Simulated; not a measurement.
## BH$_{4}$ClO: molecular dynamics (part 1 of 3)

The run: molecular dynamics of BH$_{4}$ClO. Method and program: RKS PBE0-D4/def2-SVP.

It belongs to a series of runs on one base structure; here: dynamics from the highest image of the converged band. Figures and captions count atoms from 1; the log counts them from 0 in places.

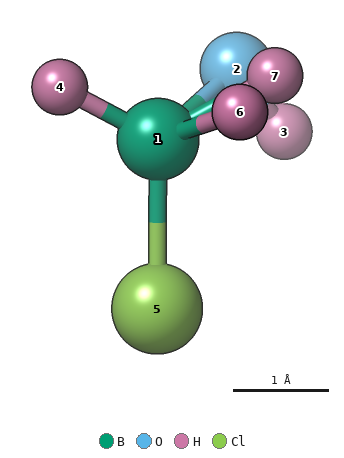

*The structure as given in the input (ball-and-stick view, seen at a tilt; atoms are numbered from 1 in the order of the input).*

**Key numbers**

- outcome: finished
- mean temperature over the second half: 2320 K
- trajectory: 200 steps, 100 fs
- ensemble: nve
- temperature in the input: 100.0 K
- time step: 0.5 fs
- potential energy (last step): −15299.2425 eV
- mean-field energy (last step): −15299.1855 eV
- largest force (length of the vector) (last step): 2.910 eV/Å
- hardware: 1 thread of AMD EPYC (Zen 3), 192 GiB of memory available, shared host
- wall time: 7.4 min
- peak memory: 0.13 GiB

**Notes**

So short a trajectory is not equilibrated.

**The input**
```yaml
crystal:
  periodic: [false, false, false]
  atoms:
    - { symbol: B, position_ang: [-0.06203, 0.235896, 0.12944] }
    - { symbol: O, position_ang: [-0.062189, -0.125369, 1.629422] }
    - { symbol: H, position_ang: [-0.972886, -0.330076, 1.885366] }
    - { symbol: H, position_ang: [0.961432, -0.051471, -0.431984] }
    - { symbol: Cl, position_ang: [-1.620869, -0.138447, -0.684067] }
    - { symbol: H, position_ang: [-0.014483, 1.582044, 0.343617] }
    - { symbol: H, position_ang: [-0.056874, 1.088725, 1.248808] }
basis:
  gaussian: { orbitals: def2-SVP }
hamiltonian:
  xc: pbe0
  dispersion: d4
md:
  timestep: 0.5
  n_steps: 200
  ensemble: nve
  temperature: 100.0
  initial_velocities: maxwell_boltzmann
  seed: 10599
```

Launched with:
```bash
dft run input.yaml --threads 1 --pin off --max-ram 2048MiB --backend cpu --events-out ev --progress --plain --runs-dir out
```

**Log**
```
Engine: dft, x86_64-unknown-linux-gnu
Functional definition: PBE0
  parameter a = 0.25
  parameter kappa = 0.804
  parameter beta = 0.06672455060314922
  exchange = (1 - a)*pbe_x(kappa = kappa, mu = beta*pi^2/3) + a*exact_x
  correlation = pbe_c(beta = beta)
697 factors; integrals over basis functions are off by at most 5.1e-4 eV
mean field evaluation 1: about -15295.0706 eV, gradient 3.8e1 eV
mean field evaluation 2: about -15291.5773 eV, gradient 5.8e1 eV
mean field evaluation 4: about -15297.6633 eV, gradient 1.3e0 eV
mean field evaluation 8: about -15297.6983 eV, gradient 1.9e-2 eV
mean field -15297.69825820 eV, -562.1800418365 hartree, gradient 1.7e-5 eV, S^2 0.000000; 0 other end points of the search recorded, 0 dependent functions left out
the calculation of the forces begins
reference -15297.69827800 eV, -562.1800425643 hartree; 17, 17 occupied and 49, 49 virtual orbitals, 697 factors
md step     0: t =     0.00 fs  T =   100.0 K  F+E_penalty+E_count = -15297.77744800 eV  E_kin = 0.064630 eV  conserved = -15297.71281800 eV  (24 SCF iters)
these checks for a lower state are left out or cut short: starts, cluster_reference, orbital_swaps, neighbouring_geometries, increment
697 factors; integrals over basis functions are off by at most 5.2e-4 eV
mean field evaluation 16: about -15297.6628 eV, gradient 7.8e-1 eV
mean field -15297.69473406 eV, -562.1799123269 hartree, gradient 1.1e-5 eV, S^2 0.000000; 0 other end points of the search recorded, 0 dependent functions left out
the calculation of the forces begins
reference -15297.69475391 eV, -562.1799130563 hartree; 17, 17 occupied and 49, 49 virtual orbitals, 697 factors
md step     1: t =     0.50 fs  T =    94.9 K  F+E_penalty+E_count = -15297.77399788 eV  E_kin = 0.061318 eV  conserved = -15297.71268006 eV  (31 SCF iters)
[... from here on the SCF iterations and repeated set-up lines of each step are left out, up to the last step ...]
md step     2: t =     1.00 fs  T =    82.2 K  F+E_penalty+E_count = -15297.76556042 eV  E_kin = 0.053130 eV  conserved = -15297.71243025 eV  (31 SCF iters)
md step     3: t =     1.50 fs  T =    67.7 K  F+E_penalty+E_count = -15297.75592224 eV  E_kin = 0.043738 eV  conserved = -15297.71218440 eV  (24 SCF iters)
md step     4: t =     2.00 fs  T =    57.0 K  F+E_penalty+E_count = -15297.74889749 eV  E_kin = 0.036868 eV  conserved = -15297.71202978 eV  (24 SCF iters)
md step     5: t =     2.50 fs  T =    54.0 K  F+E_penalty+E_count = -15297.74691160 eV  E_kin = 0.034900 eV  conserved = -15297.71201168 eV  (23 SCF iters)
md step     6: t =     3.00 fs  T =    59.0 K  F+E_penalty+E_count = -15297.75025135 eV  E_kin = 0.038119 eV  conserved = -15297.71213261 eV  (24 SCF iters)
md step     7: t =     3.50 fs  T =    69.1 K  F+E_penalty+E_count = -15297.75702324 eV  E_kin = 0.044671 eV  conserved = -15297.71235236 eV  (24 SCF iters)
md step     8: t =     4.00 fs  T =    79.3 K  F+E_penalty+E_count = -15297.76382378 eV  E_kin = 0.051236 eV  conserved = -15297.71258749 eV  (31 SCF iters)
md step     9: t =     4.50 fs  T =    84.1 K  F+E_penalty+E_count = -15297.76709793 eV  E_kin = 0.054375 eV  conserved = -15297.71272299 eV  (31 SCF iters)
md step    10: t =     5.00 fs  T =    80.9 K  F+E_penalty+E_count = -15297.76493771 eV  E_kin = 0.052280 eV  conserved = -15297.71265721 eV  (31 SCF iters)
md step    11: t =     5.50 fs  T =    71.5 K  F+E_penalty+E_count = -15297.75858269 eV  E_kin = 0.046204 eV  conserved = -15297.71237867 eV  (31 SCF iters)
md step    12: t =     6.00 fs  T =    62.6 K  F+E_penalty+E_count = -15297.75247391 eV  E_kin = 0.040453 eV  conserved = -15297.71202104 eV  (31 SCF iters)
md step    13: t =     6.50 fs  T =    62.4 K  F+E_penalty+E_count = -15297.75214407 eV  E_kin = 0.040337 eV  conserved = -15297.71180738 eV  (31 SCF iters)
md step    14: t =     7.00 fs  T =    75.8 K  F+E_penalty+E_count = -15297.76087284 eV  E_kin = 0.048992 eV  conserved = -15297.71188077 eV  (31 SCF iters)
md step    15: t =     7.50 fs  T =   101.2 K  F+E_penalty+E_count = -15297.77758778 eV  E_kin = 0.065412 eV  conserved = -15297.71217566 eV  (31 SCF iters)
md step    16: t =     8.00 fs  T =   132.1 K  F+E_penalty+E_count = -15297.79783084 eV  E_kin = 0.085353 eV  conserved = -15297.71247767 eV  (26 SCF iters)
md step    17: t =     8.50 fs  T =   161.5 K  F+E_penalty+E_count = -15297.81694820 eV  E_kin = 0.104347 eV  conserved = -15297.71260144 eV  (30 SCF iters)
md step    18: t =     9.00 fs  T =   186.4 K  F+E_penalty+E_count = -15297.83294224 eV  E_kin = 0.120440 eV  conserved = -15297.71250221 eV  (30 SCF iters)
md step    19: t =     9.50 fs  T =   208.9 K  F+E_penalty+E_count = -15297.84727124 eV  E_kin = 0.135014 eV  conserved = -15297.71225735 eV  (30 SCF iters)
md step    20: t =    10.00 fs  T =   234.8 K  F+E_penalty+E_count = -15297.86375881 eV  E_kin = 0.151773 eV  conserved = -15297.71198600 eV  (30 SCF iters)
md step    21: t =    10.50 fs  T =   270.7 K  F+E_penalty+E_count = -15297.88675568 eV  E_kin = 0.174966 eV  conserved = -15297.71178928 eV  (30 SCF iters)
md step    22: t =    11.00 fs  T =   321.5 K  F+E_penalty+E_count = -15297.91951171 eV  E_kin = 0.207784 eV  conserved = -15297.71172762 eV  (29 SCF iters, 3 dispersion substeps)
md step    23: t =    11.50 fs  T =   388.9 K  F+E_penalty+E_count = -15297.96318318 eV  E_kin = 0.251363 eV  conserved = -15297.71181987 eV  (30 SCF iters, 3 dispersion substeps)
md step    24: t =    12.00 fs  T =   471.1 K  F+E_penalty+E_count = -15298.01652383 eV  E_kin = 0.304484 eV  conserved = -15297.71203991 eV  (30 SCF iters, 3 dispersion substeps)
md step    25: t =    12.50 fs  T =   563.2 K  F+E_penalty+E_count = -15298.07630454 eV  E_kin = 0.363988 eV  conserved = -15297.71231624 eV  (30 SCF iters, 3 dispersion substeps)
md step    26: t =    13.00 fs  T =   659.0 K  F+E_penalty+E_count = -15298.13847749 eV  E_kin = 0.425940 eV  conserved = -15297.71253783 eV  (30 SCF iters, 3 dispersion substeps)
md step    27: t =    13.50 fs  T =   754.1 K  F+E_penalty+E_count = -15298.19993571 eV  E_kin = 0.487347 eV  conserved = -15297.71258875 eV  (30 SCF iters, 3 dispersion substeps)
md step    28: t =    14.00 fs  T =   847.6 K  F+E_penalty+E_count = -15298.26025413 eV  E_kin = 0.547830 eV  conserved = -15297.71242434 eV  (30 SCF iters, 3 dispersion substeps)
md step    29: t =    14.50 fs  T =   944.0 K  F+E_penalty+E_count = -15298.32225400 eV  E_kin = 0.610109 eV  conserved = -15297.71214510 eV  (30 SCF iters, 3 dispersion substeps)
md step    30: t =    15.00 fs  T =  1049.7 K  F+E_penalty+E_count = -15298.39038170 eV  E_kin = 0.678410 eV  conserved = -15297.71197204 eV  (30 SCF iters, 3 dispersion substeps)
md step    31: t =    15.50 fs  T =  1168.6 K  F+E_penalty+E_count = -15298.46738387 eV  E_kin = 0.755298 eV  conserved = -15297.71208552 eV  (30 SCF iters, 3 dispersion substeps)
md step    32: t =    16.00 fs  T =  1298.5 K  F+E_penalty+E_count = -15298.55165485 eV  E_kin = 0.839190 eV  conserved = -15297.71246441 eV  (30 SCF iters, 3 dispersion substeps)
md step    33: t =    16.50 fs  T =  1430.7 K  F+E_penalty+E_count = -15298.63755254 eV  E_kin = 0.924648 eV  conserved = -15297.71290471 eV  (30 SCF iters, 3 dispersion substeps)
md step    34: t =    17.00 fs  T =  1555.3 K  F+E_penalty+E_count = -15298.71840934 eV  E_kin = 1.005213 eV  conserved = -15297.71319656 eV  (25 SCF iters, 3 dispersion substeps)
md step    35: t =    17.50 fs  T =  1665.6 K  F+E_penalty+E_count = -15298.78971931 eV  E_kin = 1.076456 eV  conserved = -15297.71326336 eV  (29 SCF iters, 3 dispersion substeps)
md step    36: t =    18.00 fs  T =  1759.7 K  F+E_penalty+E_count = -15298.85042395 eV  E_kin = 1.137264 eV  conserved = -15297.71316043 eV  (30 SCF iters, 3 dispersion substeps)
md step    37: t =    18.50 fs  T =  1840.0 K  F+E_penalty+E_count = -15298.90218057 eV  E_kin = 1.189183 eV  conserved = -15297.71299778 eV  (30 SCF iters, 3 dispersion substeps)
md step    38: t =    19.00 fs  T =  1910.6 K  F+E_penalty+E_count = -15298.94769965 eV  E_kin = 1.234827 eV  conserved = -15297.71287277 eV  (30 SCF iters, 3 dispersion substeps)
md step    39: t =    19.50 fs  T =  1974.8 K  F+E_penalty+E_count = -15298.98917824 eV  E_kin = 1.276333 eV  conserved = -15297.71284494 eV  (30 SCF iters, 3 dispersion substeps)
md step    40: t =    20.00 fs  T =  2033.7 K  F+E_penalty+E_count = -15299.02729228 eV  E_kin = 1.314357 eV  conserved = -15297.71293483 eV  (30 SCF iters, 3 dispersion substeps)
md step    41: t =    20.50 fs  T =  2085.3 K  F+E_penalty+E_count = -15299.06084371 eV  E_kin = 1.347722 eV  conserved = -15297.71312154 eV  (30 SCF iters, 3 dispersion substeps)
md step    42: t =    21.00 fs  T =  2125.6 K  F+E_penalty+E_count = -15299.08711211 eV  E_kin = 1.373775 eV  conserved = -15297.71333679 eV  (30 SCF iters, 3 dispersion substeps)
md step    43: t =    21.50 fs  T =  2150.0 K  F+E_penalty+E_count = -15299.10298899 eV  E_kin = 1.389524 eV  conserved = -15297.71346471 eV  (30 SCF iters, 3 dispersion substeps)
md step    44: t =    22.00 fs  T =  2156.0 K  F+E_penalty+E_count = -15299.10681723 eV  E_kin = 1.393441 eV  conserved = -15297.71337582 eV  (30 SCF iters, 3 dispersion substeps)
md step    45: t =    22.50 fs  T =  2146.6 K  F+E_penalty+E_count = -15299.10033928 eV  E_kin = 1.387330 eV  conserved = -15297.71300935 eV  (30 SCF iters, 3 dispersion substeps)
md step    46: t =    23.00 fs  T =  2130.7 K  F+E_penalty+E_count = -15299.08950936 eV  E_kin = 1.377050 eV  conserved = -15297.71245908 eV  (30 SCF iters, 3 dispersion substeps)
md step    47: t =    23.50 fs  T =  2121.2 K  F+E_penalty+E_count = -15299.08293612 eV  E_kin = 1.370964 eV  conserved = -15297.71197239 eV  (30 SCF iters, 3 dispersion substeps)
md step    48: t =    24.00 fs  T =  2129.5 K  F+E_penalty+E_count = -15299.08811188 eV  E_kin = 1.376316 eV  conserved = -15297.71179637 eV  (30 SCF iters, 3 dispersion substeps)
md step    49: t =    24.50 fs  T =  2159.6 K  F+E_penalty+E_count = -15299.10774744 eV  E_kin = 1.395766 eV  conserved = -15297.71198106 eV  (30 SCF iters, 3 dispersion substeps)
md step    50: t =    25.00 fs  T =  2207.4 K  F+E_penalty+E_count = -15299.13901681 eV  E_kin = 1.426664 eV  conserved = -15297.71235290 eV  (29 SCF iters, 3 dispersion substeps)
md step    51: t =    25.50 fs  T =  2264.3 K  F+E_penalty+E_count = -15299.17610604 eV  E_kin = 1.463426 eV  conserved = -15297.71267955 eV  (24 SCF iters, 3 dispersion substeps)
md step    52: t =    26.00 fs  T =  2322.3 K  F+E_penalty+E_count = -15299.21373165 eV  E_kin = 1.500897 eV  conserved = -15297.71283463 eV  (29 SCF iters, 3 dispersion substeps)
md step    53: t =    26.50 fs  T =  2377.1 K  F+E_penalty+E_count = -15299.24916110 eV  E_kin = 1.536326 eV  conserved = -15297.71283471 eV  (29 SCF iters, 3 dispersion substeps)
md step    54: t =    27.00 fs  T =  2428.1 K  F+E_penalty+E_count = -15299.28208494 eV  E_kin = 1.569311 eV  conserved = -15297.71277430 eV  (29 SCF iters, 3 dispersion substeps)
md step    55: t =    27.50 fs  T =  2476.4 K  F+E_penalty+E_count = -15299.31323709 eV  E_kin = 1.600492 eV  conserved = -15297.71274478 eV  (28 SCF iters, 3 dispersion substeps)
md step    56: t =    28.00 fs  T =  2522.3 K  F+E_penalty+E_count = -15299.34293847 eV  E_kin = 1.630138 eV  conserved = -15297.71280046 eV  (30 SCF iters, 3 dispersion substeps)
md step    57: t =    28.50 fs  T =  2564.1 K  F+E_penalty+E_count = -15299.37015800 eV  E_kin = 1.657197 eV  conserved = -15297.71296082 eV  (29 SCF iters, 3 dispersion substeps)
md step    58: t =    29.00 fs  T =  2597.9 K  F+E_penalty+E_count = -15299.39219900 eV  E_kin = 1.678995 eV  conserved = -15297.71320389 eV  (30 SCF iters, 3 dispersion substeps)
md step    59: t =    29.50 fs  T =  2617.4 K  F+E_penalty+E_count = -15299.40510567 eV  E_kin = 1.691651 eV  conserved = -15297.71345510 eV  (30 SCF iters, 3 dispersion substeps)
md step    60: t =    30.00 fs  T =  2616.8 K  F+E_penalty+E_count = -15299.40486507 eV  E_kin = 1.691262 eV  conserved = -15297.71360270 eV  (30 SCF iters, 3 dispersion substeps)
md step    61: t =    30.50 fs  T =  2592.6 K  F+E_penalty+E_count = -15299.38915322 eV  E_kin = 1.675613 eV  conserved = -15297.71354007 eV  (30 SCF iters, 3 dispersion substeps)
md step    62: t =    31.00 fs  T =  2546.4 K  F+E_penalty+E_count = -15299.35896643 eV  E_kin = 1.645738 eV  conserved = -15297.71322859 eV  (30 SCF iters, 3 dispersion substeps)
md step    63: t =    31.50 fs  T =  2485.5 K  F+E_penalty+E_count = -15299.31915786 eV  E_kin = 1.606406 eV  conserved = -15297.71275220 eV  (30 SCF iters, 3 dispersion substeps)
md step    64: t =    32.00 fs  T =  2421.0 K  F+E_penalty+E_count = -15299.27702937 eV  E_kin = 1.564710 eV  conserved = -15297.71231975 eV  (30 SCF iters, 3 dispersion substeps)
md step    65: t =    32.50 fs  T =  2362.7 K  F+E_penalty+E_count = -15299.23913912 eV  E_kin = 1.527001 eV  conserved = -15297.71213804 eV  (30 SCF iters, 3 dispersion substeps)
md step    66: t =    33.00 fs  T =  2314.7 K  F+E_penalty+E_count = -15299.20822050 eV  E_kin = 1.495972 eV  conserved = -15297.71224869 eV  (31 SCF iters, 3 dispersion substeps)
md step    67: t =    33.50 fs  T =  2274.6 K  F+E_penalty+E_count = -15299.18257245 eV  E_kin = 1.470078 eV  conserved = -15297.71249457 eV  (30 SCF iters, 3 dispersion substeps)
md step    68: t =    34.00 fs  T =  2236.9 K  F+E_penalty+E_count = -15299.15838815 eV  E_kin = 1.445731 eV  conserved = -15297.71265714 eV  (26 SCF iters, 3 dispersion substeps)
md step    69: t =    34.50 fs  T =  2197.8 K  F+E_penalty+E_count = -15299.13304595 eV  E_kin = 1.420430 eV  conserved = -15297.71261605 eV  (29 SCF iters, 3 dispersion substeps)
md step    70: t =    35.00 fs  T =  2157.8 K  F+E_penalty+E_count = -15299.10700759 eV  E_kin = 1.394612 eV  conserved = -15297.71239514 eV  (30 SCF iters, 3 dispersion substeps)
md step    71: t =    35.50 fs  T =  2122.0 K  F+E_penalty+E_count = -15299.08355636 eV  E_kin = 1.371452 eV  conserved = -15297.71210428 eV  (30 SCF iters, 3 dispersion substeps)
md step    72: t =    36.00 fs  T =  2097.0 K  F+E_penalty+E_count = -15299.06715730 eV  E_kin = 1.355296 eV  conserved = -15297.71186151 eV  (31 SCF iters, 3 dispersion substeps)
md step    73: t =    36.50 fs  T =  2088.6 K  F+E_penalty+E_count = -15299.06160715 eV  E_kin = 1.349860 eV  conserved = -15297.71174748 eV  (22 SCF iters, 3 dispersion substeps)
md step    74: t =    37.00 fs  T =  2099.5 K  F+E_penalty+E_count = -15299.06872303 eV  E_kin = 1.356929 eV  conserved = -15297.71179360 eV  (23 SCF iters, 3 dispersion substeps)
md step    75: t =    37.50 fs  T =  2128.8 K  F+E_penalty+E_count = -15299.08780305 eV  E_kin = 1.375816 eV  conserved = -15297.71198678 eV  (24 SCF iters, 3 dispersion substeps)
md step    76: t =    38.00 fs  T =  2171.7 K  F+E_penalty+E_count = -15299.11581851 eV  E_kin = 1.403541 eV  conserved = -15297.71227774 eV  (31 SCF iters, 3 dispersion substeps)
md step    77: t =    38.50 fs  T =  2221.4 K  F+E_penalty+E_count = -15299.14824768 eV  E_kin = 1.435669 eV  conserved = -15297.71257898 eV  (30 SCF iters, 3 dispersion substeps)
md step    78: t =    39.00 fs  T =  2270.9 K  F+E_penalty+E_count = -15299.18048928 eV  E_kin = 1.467708 eV  conserved = -15297.71278086 eV  (30 SCF iters, 3 dispersion substeps)
md step    79: t =    39.50 fs  T =  2315.9 K  F+E_penalty+E_count = -15299.20956609 eV  E_kin = 1.496767 eV  conserved = -15297.71279865 eV  (30 SCF iters, 3 dispersion substeps)
md step    80: t =    40.00 fs  T =  2356.0 K  F+E_penalty+E_count = -15299.23535393 eV  E_kin = 1.522707 eV  conserved = -15297.71264660 eV  (29 SCF iters, 3 dispersion substeps)
md step    81: t =    40.50 fs  T =  2394.8 K  F+E_penalty+E_count = -15299.26025589 eV  E_kin = 1.547783 eV  conserved = -15297.71247297 eV  (30 SCF iters, 3 dispersion substeps)
md step    82: t =    41.00 fs  T =  2436.1 K  F+E_penalty+E_count = -15299.28691205 eV  E_kin = 1.574436 eV  conserved = -15297.71247647 eV  (30 SCF iters, 3 dispersion substeps)
md step    83: t =    41.50 fs  T =  2479.5 K  F+E_penalty+E_count = -15299.31525688 eV  E_kin = 1.602520 eV  conserved = -15297.71273690 eV  (30 SCF iters, 3 dispersion substeps)
md step    84: t =    42.00 fs  T =  2519.3 K  F+E_penalty+E_count = -15299.34136902 eV  E_kin = 1.628237 eV  conserved = -15297.71313184 eV  (30 SCF iters, 3 dispersion substeps)
md step    85: t =    42.50 fs  T =  2546.6 K  F+E_penalty+E_count = -15299.35927778 eV  E_kin = 1.645836 eV  conserved = -15297.71344172 eV  (30 SCF iters, 3 dispersion substeps)
md step    86: t =    43.00 fs  T =  2554.1 K  F+E_penalty+E_count = -15299.36424532 eV  E_kin = 1.650724 eV  conserved = -15297.71352098 eV  (30 SCF iters, 3 dispersion substeps)
```
